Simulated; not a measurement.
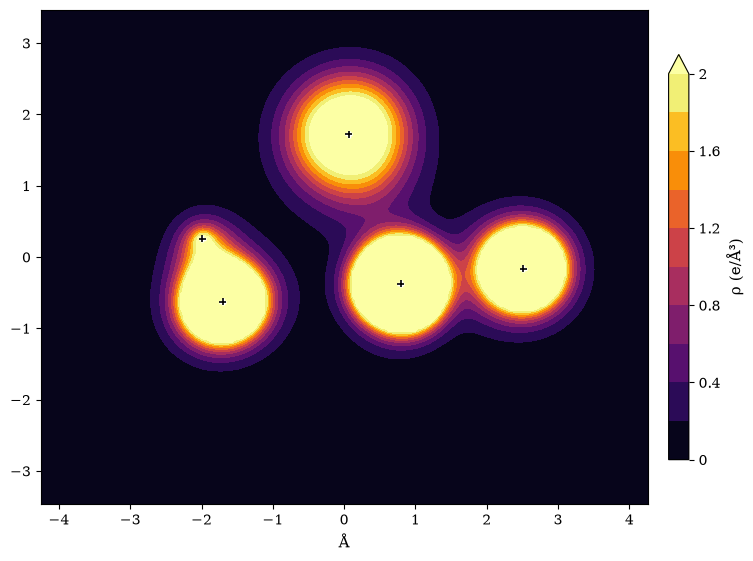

The electron density on a plane through atoms (crosses mark nuclei in the plane).

Level of theory: RKS PBE0-D4/def2-TZVPP.

Candidates:
A. ClF3Ti···HF
B. C3H9B
C. CH7OSi···Cl

> Which system is this?

Candidate A: ClF3Ti···HF on the plane of atoms F5, Ti1 and Cl7, which holds Ti, F, H and Cl. Ti1···F2 (2.51 Å): the density falls to about 0.13 e/Å³ on the way. Ti–F (1.73 Å): the density is about 1.2 e/Å³ at the midpoint.

Run times: 3 timed runs behind this (PBE0-D4/def2-TZVPP) took 2.4 to 2.6 s of wall time each, on 4 to 8 threads of Arm Neoverse V1 or Arm Neoverse V2. Shared hosts; development build.
